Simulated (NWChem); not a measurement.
## Single-point calculation, with input and output: CH5BS (part 1 of 2)

- system: CH5BS, SMILES CBS
- method: revPBE/6-31G*, RKS (NWChem 7.3.0)

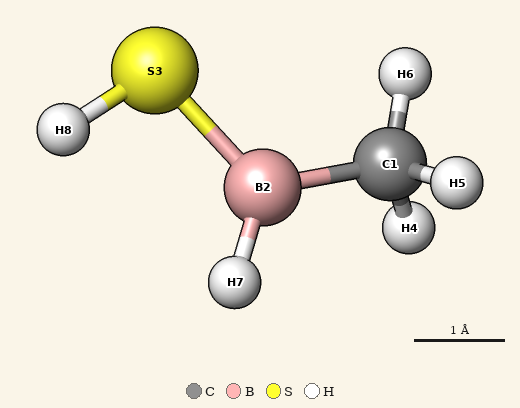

*The input geometry (ball-and-stick view, seen at a tilt; atoms are numbered from 1 in the order of the input).*

Bond lengths as drawn: B–C 1.56 Å, B–H 1.20 Å, B–S 1.78 Å, C–H 1.09 to 1.10 Å and H–S 1.34 Å.

Input:
```
start sp
title "CH5BS"
memory 2200 mb

geometry units angstrom noautosym nocenter noautoz
   C    -0.644210    0.855040   -0.258840
   B     0.331090   -0.354660   -0.147340
   S     0.586590   -1.140860    1.431460
   H    -1.425410    0.629840   -0.994140
   H    -0.108310    1.721540   -0.663340
   H    -1.124810    1.151740    0.675260
   H     0.920790   -0.778060   -1.096840
   H     1.464290   -2.084560    1.053760
   bqB      3.562530     2.175850     1.909860
   bqN      4.922150     2.207260     0.995540
   bqH      3.801300     1.400180     2.810320
   bqH      3.405900     3.316860     2.288030
   bqH      2.686180     1.792230     1.165430
   bqH      4.814090     2.837380     0.207330
   bqH      5.135600     1.284060     0.631870
   bqH      5.718370     2.521090     1.541060
end

basis spherical bse
   C library 6-31G*
   B library 6-31G*
   S library 6-31G*
   H library 6-31G*
   bqB library B 6-31G*
   bqN library N 6-31G*
   bqH library H 6-31G*
end

dft
   xc revpbe cpbe96
   mult 1
   grid fine
   convergence energy 1e-08
   maxiter 100
   mulliken
   print low
end

task dft energy
```

Hardware: 1 thread of AMD EPYC (Zen 4), 16 GiB of memory available, shared host.

Command:
```bash
nwchem sp.nw > sp.out
```

The program's output:
```
Northwest Computational Chemistry Package (NWChem) 7.3.0
             --------------------------------------------------------

           Job information
           ---------------

    nwchem branch   = 7.3.0
    use scalapack   = T
    input           = sp.nw
    prefix          = sp.
    data base       = ./sp.db
    status          = startup
    nproc           =        1

           Memory information
           ------------------

    heap     =     72089594 doubles =      550.0 Mbytes
    stack    =     72089599 doubles =      550.0 Mbytes
    global   =    144179200 doubles =     1100.0 Mbytes (distinct from heap & stack)
    total    =    288358393 doubles =     2200.0 Mbytes
    verify   = yes
    hardfail = no

           Directory information
           ---------------------

  0 permanent = .
  0 scratch   = .

                                NWChem Input Module
                                -------------------

                                       CH5BS
                                       -----

 Scaling coordinates for geometry "geometry" by  1.889725989
 (inverse scale =  0.529177249)

                             Geometry "geometry" -> ""
                             -------------------------

 Output coordinates in angstroms (scale by  1.889725989 to convert to a.u.)

  No.       Tag          Charge          X              Y              Z
 ---- ---------------- ---------- -------------- -------------- --------------
    1 C                    6.0000    -0.64421000     0.85504000    -0.25884000
    2 B                    5.0000     0.33109000    -0.35466000    -0.14734000
    3 S                   16.0000     0.58659000    -1.14086000     1.43146000
    4 H                    1.0000    -1.42541000     0.62984000    -0.99414000
    5 H                    1.0000    -0.10831000     1.72154000    -0.66334000
    6 H                    1.0000    -1.12481000     1.15174000     0.67526000
    7 H                    1.0000     0.92079000    -0.77806000    -1.09684000
    8 H                    1.0000     1.46429000    -2.08456000     1.05376000
    9 bqB                  0.0000     3.56253000     2.17585000     1.90986000
   10 bqN                  0.0000     4.92215000     2.20726000     0.99554000
   11 bqH                  0.0000     3.80130000     1.40018000     2.81032000
   12 bqH                  0.0000     3.40590000     3.31686000     2.28803000
   13 bqH                  0.0000     2.68618000     1.79223000     1.16543000
   14 bqH                  0.0000     4.81409000     2.83738000     0.20733000
   15 bqH                  0.0000     5.13560000     1.28406000     0.63187000
   16 bqH                  0.0000     5.71837000     2.52109000     1.54106000

      Atomic Mass
      -----------

      C                 12.000000
      B                 11.009310
      S                 31.972070
      H                  1.007825

 Effective nuclear repulsion energy (a.u.)      88.4338966030

            Nuclear Dipole moment (a.u.)
            ----------------------------
        X                 Y               Z
 ---------------- ---------------- ----------------
    13.0432289239   -26.9405384055    37.0165573766

            XYZ format geometry
            -------------------
    16
 geometry
 C                    -0.64421000     0.85504000    -0.25884000
 B                     0.33109000    -0.35466000    -0.14734000
 S                     0.58659000    -1.14086000     1.43146000
 H                    -1.42541000     0.62984000    -0.99414000
 H                    -0.10831000     1.72154000    -0.66334000
 H                    -1.12481000     1.15174000     0.67526000
 H                     0.92079000    -0.77806000    -1.09684000
 H                     1.46429000    -2.08456000     1.05376000
 bqB                   3.56253000     2.17585000     1.90986000
 bqN                   4.92215000     2.20726000     0.99554000
 bqH                   3.80130000     1.40018000     2.81032000
 bqH                   3.40590000     3.31686000     2.28803000
 bqH                   2.68618000     1.79223000     1.16543000
 bqH                   4.81409000     2.83738000     0.20733000
 bqH                   5.13560000     1.28406000     0.63187000
 bqH                   5.71837000     2.52109000     1.54106000

 ==============================================================================
                                internuclear distances
 ------------------------------------------------------------------------------
       center one      |      center two      | atomic units |  angstroms
 ------------------------------------------------------------------------------
    2 B                |   1 C                |     2.94398  |     1.55789
    3 S                |   2 B                |     3.36774  |     1.78213
    4 H                |   1 C                |     2.07152  |     1.09620
    5 H                |   1 C                |     2.07150  |     1.09619
    6 H                |   1 C                |     2.06279  |     1.09158
    7 H                |   2 B                |     2.25865  |     1.19523
    8 H                |   3 S                |     2.53786  |     1.34298
   10 bqN              |   9 bqB              |     3.09681  |     1.63876
   11 bqH              |   9 bqB              |     2.29078  |     1.21223
   11 bqH              |  10 bqN              |     4.30970  |     2.28059
   12 bqH              |   9 bqB              |     2.29074  |     1.21221
   12 bqH              |  10 bqN              |     4.30955  |     2.28052
   12 bqH              |  11 bqH              |     3.82771  |     2.02553
   13 bqH              |   9 bqB              |     2.29065  |     1.21216
   13 bqH              |  10 bqN              |     4.30952  |     2.28050
   13 bqH              |  11 bqH              |     3.82774  |     2.02555
   13 bqH              |  12 bqH              |     3.82767  |     2.02552
   14 bqH              |   9 bqB              |     4.18421  |     2.21419
   14 bqH              |  10 bqN              |     1.91787  |     1.01489
   14 bqH              |  11 bqH              |     5.93592  |     3.14115
   14 bqH              |  12 bqH              |     4.83349  |     2.55777
   14 bqH              |  13 bqH              |     4.83205  |     2.55701
   15 bqH              |   9 bqB              |     4.18441  |     2.21429
   15 bqH              |  10 bqN              |     1.91797  |     1.01495
   15 bqH              |  11 bqH              |     4.83249  |     2.55724
   15 bqH              |  12 bqH              |     5.93597  |     3.14118
   15 bqH              |  13 bqH              |     4.83363  |     2.55785
   15 bqH              |  14 bqH              |     3.10307  |     1.64207
   16 bqH              |   9 bqB              |     4.18430  |     2.21424
   16 bqH              |  10 bqN              |     1.91791  |     1.01491
   16 bqH              |  11 bqH              |     4.83364  |     2.55785
   16 bqH              |  12 bqH              |     4.83221  |     2.55709
   16 bqH              |  13 bqH              |     5.93582  |     3.14110
   16 bqH              |  14 bqH              |     3.10318  |     1.64213
   16 bqH              |  15 bqH              |     3.10312  |     1.64210
 ------------------------------------------------------------------------------
                         number of included internuclear distances:         35
 ==============================================================================

 ==============================================================================
                                 internuclear angles
 ------------------------------------------------------------------------------
        center 1       |       center 2       |       center 3       |  degrees
 ------------------------------------------------------------------------------
    2 B                |   1 C                |   4 H                |   109.55
    2 B                |   1 C                |   5 H                |   109.52
    2 B                |   1 C                |   6 H                |   115.18
    4 H                |   1 C                |   5 H                |   105.26
    4 H                |   1 C                |   6 H                |   108.43
    5 H                |   1 C                |   6 H                |   108.43
    1 C                |   2 B                |   3 S                |   119.72
    1 C                |   2 B                |   7 H                |   121.81
    3 S                |   2 B                |   7 H                |   118.47
    2 B                |   3 S                |   8 H                |    98.89
   10 bqN              |   9 bqB              |  11 bqH              |   105.27
   10 bqN              |   9 bqB              |  12 bqH              |   105.26
   10 bqN              |   9 bqB              |  13 bqH              |   105.26
    9 bqB              |  10 bqN              |  14 bqH              |   110.91
    9 bqB              |  10 bqN              |  15 bqH              |   110.91
    9 bqB              |  10 bqN              |  16 bqH              |   110.91
   11 bqH              |   9 bqB              |  12 bqH              |   113.33
   11 bqH              |   9 bqB              |  13 bqH              |   113.33
   11 bqH              |   9 bqB              |  14 bqH              |   130.62
   11 bqH              |   9 bqB              |  15 bqH              |    91.78
   11 bqH              |   9 bqB              |  16 bqH              |    91.82
   12 bqH              |   9 bqB              |  13 bqH              |   113.33
   12 bqH              |   9 bqB              |  14 bqH              |    91.82
   12 bqH              |   9 bqB              |  15 bqH              |   130.61
   12 bqH              |   9 bqB              |  16 bqH              |    91.78
   13 bqH              |   9 bqB              |  14 bqH              |    91.78
   13 bqH              |   9 bqB              |  15 bqH              |    91.82
   13 bqH              |   9 bqB              |  16 bqH              |   130.61
    9 bqB              |  14 bqH              |  15 bqH              |    68.24
    9 bqB              |  14 bqH              |  16 bqH              |    68.24
    9 bqB              |  16 bqH              |  15 bqH              |    68.24
   10 bqN              |   9 bqB              |  11 bqH              |   105.27
   10 bqN              |   9 bqB              |  12 bqH              |   105.26
   10 bqN              |   9 bqB              |  13 bqH              |   105.26
    9 bqB              |  10 bqN              |  14 bqH              |   110.91
    9 bqB              |  10 bqN              |  15 bqH              |   110.91
    9 bqB              |  10 bqN              |  16 bqH              |   110.91
   10 bqN              |  12 bqH              |  11 bqH              |    63.64
   10 bqN              |  13 bqH              |  11 bqH              |    63.64
   11 bqH              |  10 bqN              |  14 bqH              |   141.76
   11 bqH              |  10 bqN              |  15 bqH              |    93.82
   11 bqH              |  10 bqN              |  16 bqH              |    93.86
   10 bqN              |  13 bqH              |  12 bqH              |    63.64
   12 bqH              |  10 bqN              |  14 bqH              |    93.86
   12 bqH              |  10 bqN              |  15 bqH              |   141.76
   12 bqH              |  10 bqN              |  16 bqH              |    93.81
   13 bqH              |  10 bqN              |  14 bqH              |    93.81
   13 bqH              |  10 bqN              |  15 bqH              |    93.86
   13 bqH              |  10 bqN              |  16 bqH              |   141.76
   14 bqH              |  10 bqN              |  15 bqH              |   107.99
   14 bqH              |  10 bqN              |  16 bqH              |   108.00
   15 bqH              |  10 bqN              |  16 bqH              |   107.99
   11 bqH              |   9 bqB              |  10 bqN              |   105.27
   11 bqH              |   9 bqB              |  12 bqH              |   113.33
   11 bqH              |   9 bqB              |  13 bqH              |   113.33
   11 bqH              |   9 bqB              |  14 bqH              |   130.62
   11 bqH              |   9 bqB              |  15 bqH              |    91.78
   11 bqH              |   9 bqB              |  16 bqH              |    91.82
   11 bqH              |  12 bqH              |  10 bqN              |    63.64
   11 bqH              |  13 bqH              |  10 bqN              |    63.64
   11 bqH              |  10 bqN              |  14 bqH              |   141.76
   11 bqH              |  10 bqN              |  15 bqH              |    93.82
   11 bqH              |  10 bqN              |  16 bqH              |    93.86
   11 bqH              |  12 bqH              |  13 bqH              |    60.00
   11 bqH              |  12 bqH              |  14 bqH              |    85.69
   12 bqH              |  11 bqH              |  15 bqH              |    85.71
   11 bqH              |  12 bqH              |  16 bqH              |    66.69
   11 bqH              |  13 bqH              |  14 bqH              |    85.71
   13 bqH              |  11 bqH              |  15 bqH              |    66.69
   13 bqH              |  11 bqH              |  16 bqH              |    85.69
   11 bqH              |  15 bqH              |  14 bqH              |    94.31
```

Run time: the NWChem run behind this (8 atoms in its input) took 21 s of wall time on one thread of AMD EPYC 9R14 (Zen 4). The machine was shared with other jobs, which can slow a run.
